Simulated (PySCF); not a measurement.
# C6H10O2Si: what the fields show

Input file:

```
{"job": {"kind": "nmr", "xc": "PBE0", "basis": "pcSseg-1"}, "charge": 0, "multiplicity": 1}
C      2.319233    -1.111954     1.125608
C      1.230131    -0.781760     0.446037
O      0.111034    -1.516602     0.495023
Si    -1.258843    -1.327785    -0.375553
C     -1.964674     0.455347    -0.293636
C     -1.068030     1.419730     0.417509
C      0.257579     1.446205     0.377322
C      1.113921     0.472904    -0.393024
O      0.538654     0.085817    -1.623946
H      2.339047    -1.993363     1.739566
H      3.207387    -0.510644     1.084635
H     -2.088178    -2.194491     0.463504
H     -1.167945    -1.818545    -1.746607
H     -2.927789     0.446476     0.216660
H     -2.173115     0.830933    -1.298261
H     -1.568344     2.166753     1.022646
H      0.805436     2.177711     0.953566
H      2.113010     0.898282    -0.563620
H      0.171681     0.864237    -2.054893
```

Command:

```sh
OMP_NUM_THREADS=1 python probes_run.py task.json out
```

Geometry: GFN2-xTB.

Level of theory: PySCF 2.14.0, PBE0/pcSseg-1, SCF density, gas phase, non-relativistic.

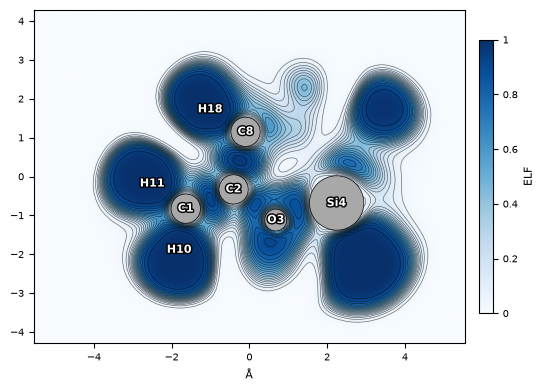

Figure 1. ELF on the plane of atoms C2, C1 and H11. Grey discs cover the atomic cores.

Interpret the plot.

Atoms in the plane: C, O, Si and H. C–C (1.33 Å): the ELF peaks at about 0.95 between the atoms: a multiple bond. C–O (1.34 Å): the ELF peaks at about 0.90 between the atoms; a polar covalent bond. Si–O (1.63 Å): the ELF peaks at about 0.85 between the atoms: a polar covalent bond. C–C (1.51 Å): the ELF peaks at about 0.95 between the atoms: a shared electron pair. The ELF also peaks beside O3, away from the bonds: lone-pair regions.

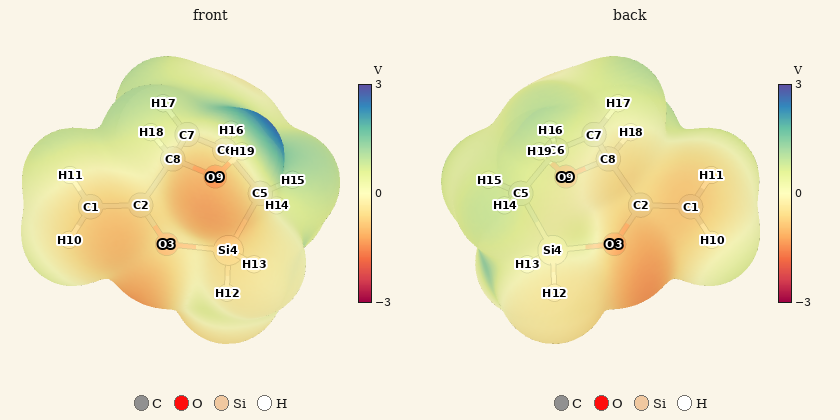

Figure 2. The electrostatic potential painted on the density surface at 0.002 e/bohr³, seen from the front and from behind; the colour scale runs from red (negative) to blue (positive).

Where is the surface potential most negative and most positive?

The most negative region (about −1.4 V, or −32 kcal/mol for a unit charge) lies over O3 and O9, the most positive (about +2.5 V, or +58 kcal/mol for a unit charge) over H19.

What dipole moment does the calculation give?

Its dipole moment is 3.19 D.

Cost: the PBE0/pcSseg-1 NMR shielding run behind this (19 atoms in its input) took 56 s of wall time on one thread of Arm Neoverse V1, with a peak memory of 1 GiB. The host was shared with other jobs.
